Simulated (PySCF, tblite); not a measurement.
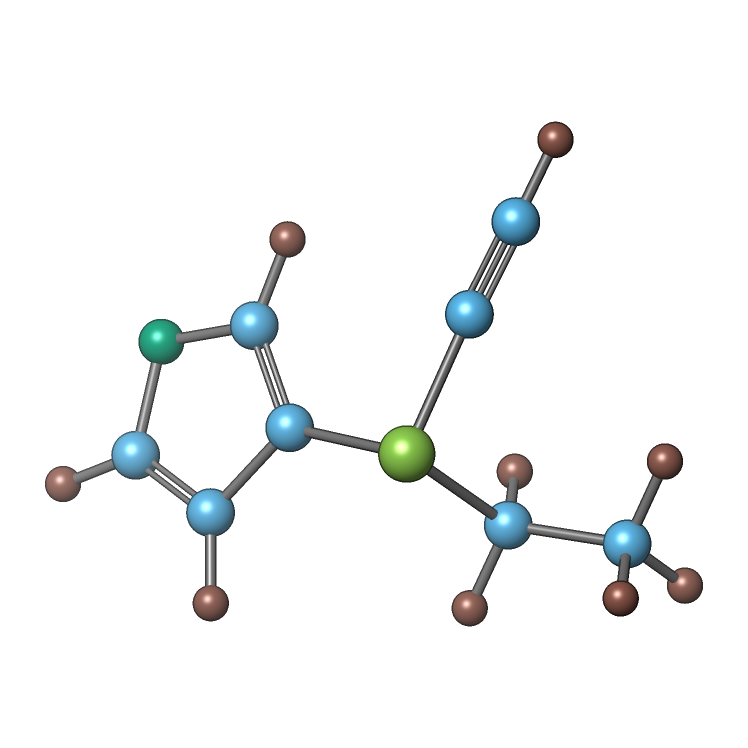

Ball-and-stick drawing of a structure. Multiple sticks mark multiple bonds (one Kekulé form). Colours: carbon blue, phosphorus green, oxygen teal, hydrogen brown.

The geometry was computed by an optimisation with GFN2-xTB. A GFN2-xTB frequency run at this geometry shows a minimum.

Question: Give the formula.

Answer: C₈H₉OP, 19 atoms: 8 carbon, 9 hydrogen, 1 oxygen and 1 phosphorus.

Question: Name functional groups in it.

Answer: Among them: alkyne.

Question: Describe its rings.

Answer: Independent rings (smallest set): 1 of 5 members, 1 of them aromatic.

Question: What is the point group of this geometry?

Answer: C1.

More results for the same structure follow; atom numbers are the same in all pictures, views and colours differ.

## Geometry

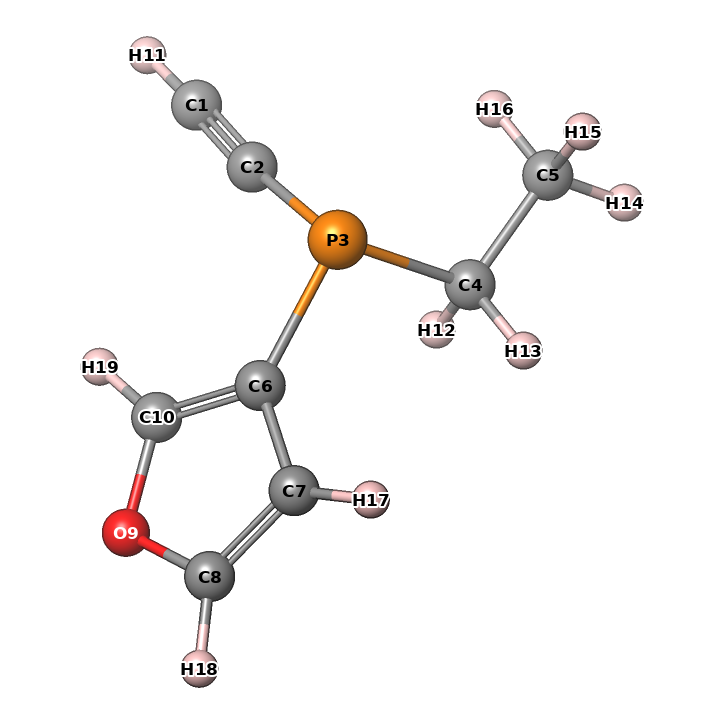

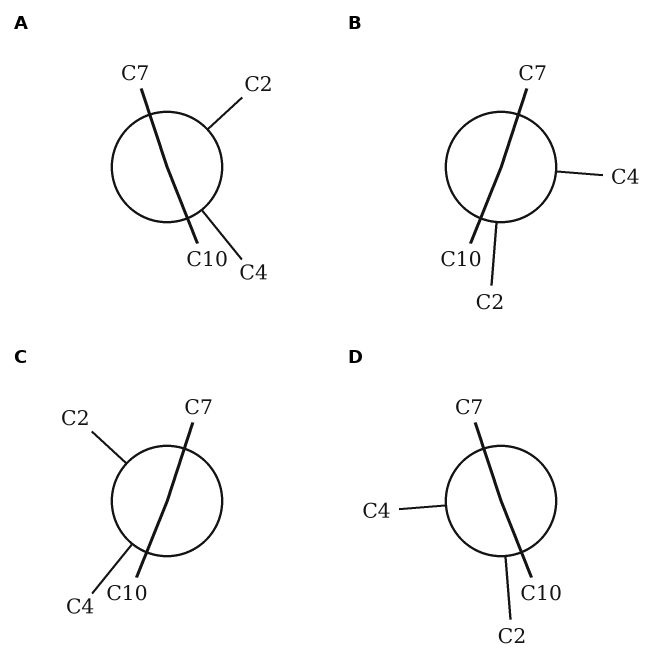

Distant atoms are faded towards the background colour. Bonds that would overlap in a projection are set slightly apart. A GFN2-xTB frequency run at this geometry shows a minimum.

Question: Which Newman projection shows the view along C6–P3, with C6 in front?

Answer: B. The torsion angle C7–C6–P3–C4 is 76°, synclinal (gauche).

## Electronic properties

A GFN2-xTB frequency run at this geometry shows a minimum. Properties computed with PBE0/pcSseg-1, gas phase (PySCF 2.14.0).

Computed properties:

- dipole moment: 1.23 D
- HOMO energy (Kohn–Sham orbital): −6.51 eV
- LUMO energy (Kohn–Sham orbital): −0.08 eV
- HOMO–LUMO gap: 6.43 eV

## Charges

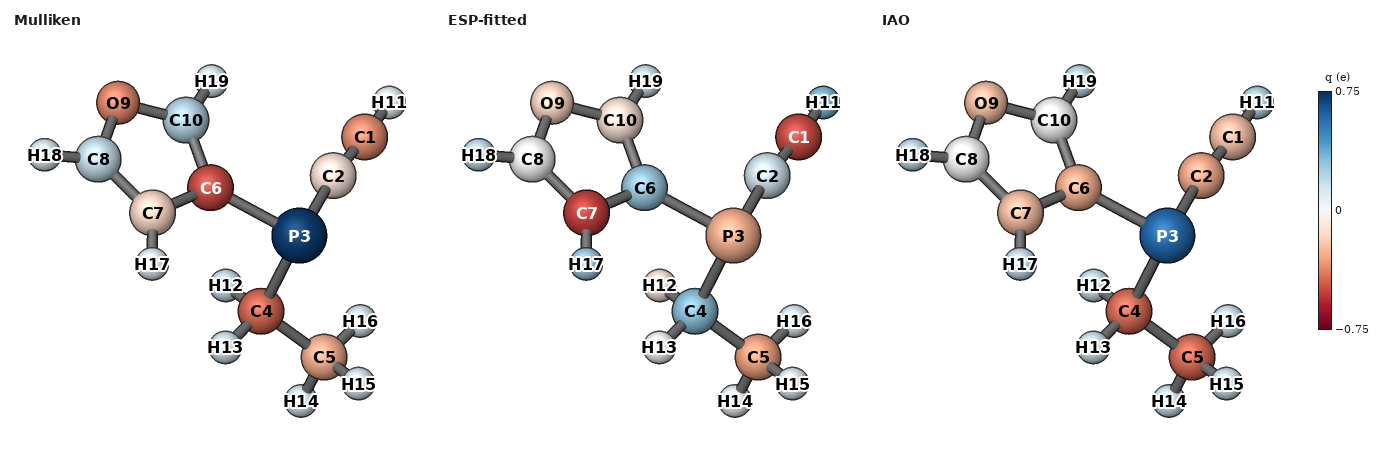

Atomic charges of one calculation by 3 schemes, on one colour scale. A GFN2-xTB frequency run at this geometry shows a minimum. Level of theory: PBE0/pcSseg-1 (PySCF 2.14.0).

Question: On which atom do the schemes disagree most?

Answer: On P3 (from −0.26 to 0.71 e).

List the charges (e), one line for each set of equivalent atoms.

```tsv
atom	Mulliken	ESP-fitted	IAO
C1	−0.34	−0.49	−0.22
C2	−0.09	0.15	−0.27
P3	0.71	−0.26	0.58
C4	−0.43	0.31	−0.42
C5	−0.27	−0.30	−0.42
C6	−0.49	0.28	−0.27
C7	−0.14	−0.51	−0.22
C8	0.17	0.00	0.00
O9	−0.36	−0.15	−0.22
C10	0.22	−0.10	0.01
H11	0.05	0.32	0.20
H12	0.16	−0.08	0.15
H13	0.15	0.00	0.14
H14	0.13	0.06	0.15
H15	0.12	0.08	0.14
H16	0.13	0.10	0.15
H17	0.08	0.26	0.16
H18	0.11	0.17	0.17
H19	0.10	0.16	0.18
```

## Ring current

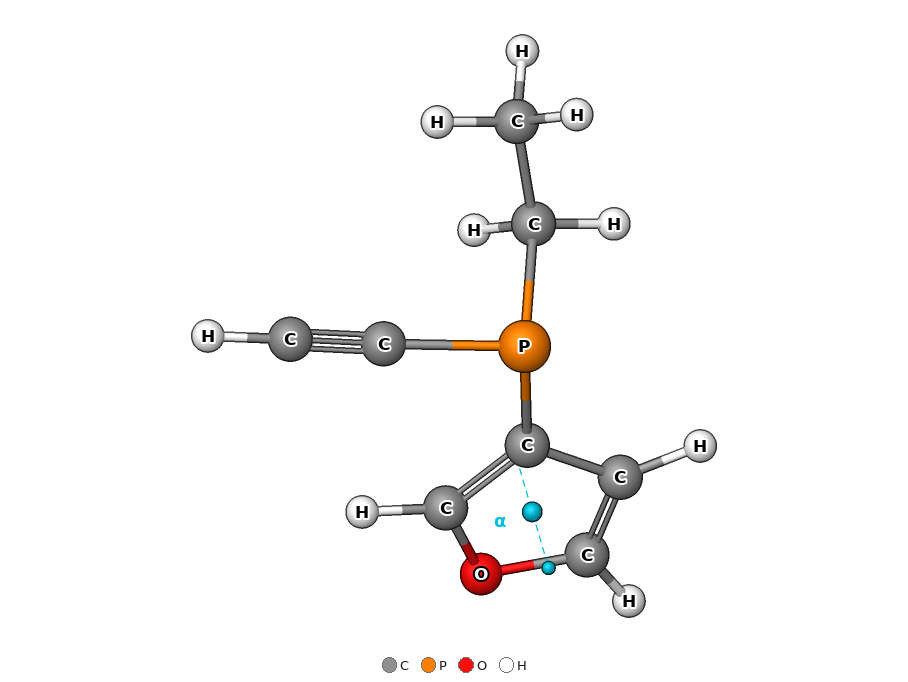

The small points mark where nucleus-independent chemical shifts (NICS) were computed: at the centre of each lettered ring and 1 Å above and below it. A GFN2-xTB frequency run at this geometry shows a minimum. Level of theory: GIAO PBE0/pcSseg-1 NMR shielding, non-relativistic, gas phase (PySCF 2.14.0).

Give NICS(0), NICS(1) and the out-of-plane component NICS(1)zz for each ring (means of the two sides).

| ring | members | NICS(0) | NICS(1) | NICS(1)zz |
| --- | --- | --- | --- | --- |
| α | C4O | −11.6 | −10.3 | −26.1 |

Values in ppm.

Question: What do the values say about the ring currents?

Answer: Ring α: diatropic, as in an aromatic ring. NICS is one index among several.

## NMR shielding

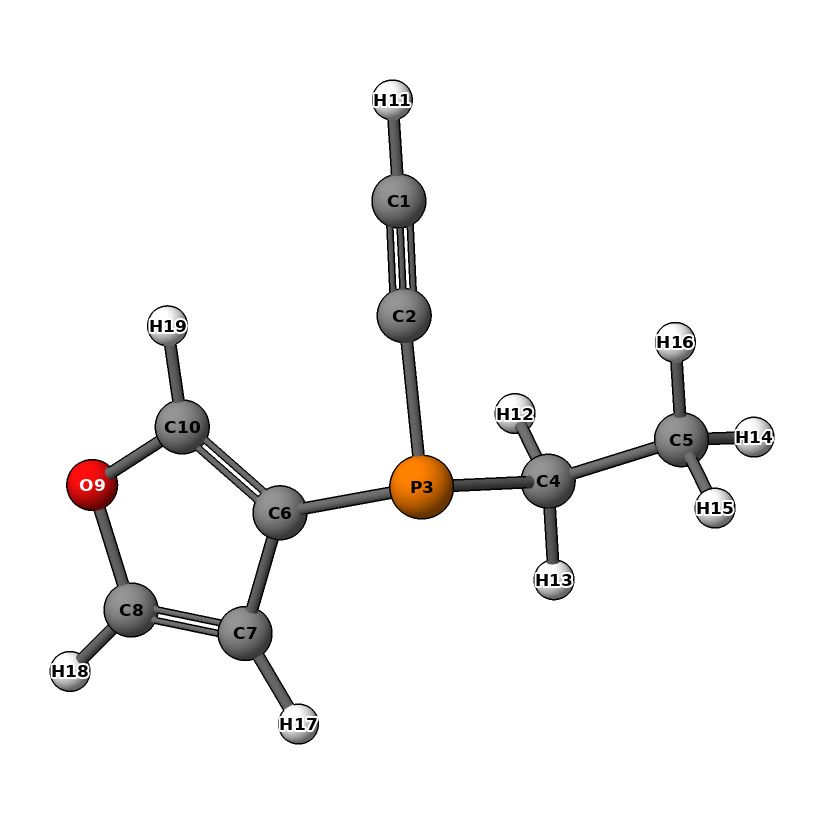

The questions are on isotropic NMR shieldings of the H atoms. A GFN2-xTB frequency run at this geometry shows a minimum. Method: GIAO PBE0/pcSseg-1 NMR shielding, non-relativistic, gas phase (PySCF 2.14.0).

List the isotropic NMR shieldings of the H atoms.

| atom | σ (ppm) |
| --- | --- |
| H11 | 29.15 |
| H12 | 29.65 |
| H13 | 29.88 |
| H14 | 30.26 |
| H15 | 30.52 |
| H16 | 30.18 |
| H17 | 25.14 |
| H18 | 24.14 |
| H19 | 23.91 |

Mulliken values depend strongly on the basis set and can even reverse the polarity of a bond. The geometry is semi-empirical. Around P such bond lengths and angles can be off by a tenth of an ångström or more and by several degrees, and values that hang on the shape move with them.

Wall time with 19 atoms in the input: PBE0/pcSseg-1 NMR shielding in PySCF, 48 s, on one thread of Arm Neoverse V1. The hosts were shared, so the times are rough.
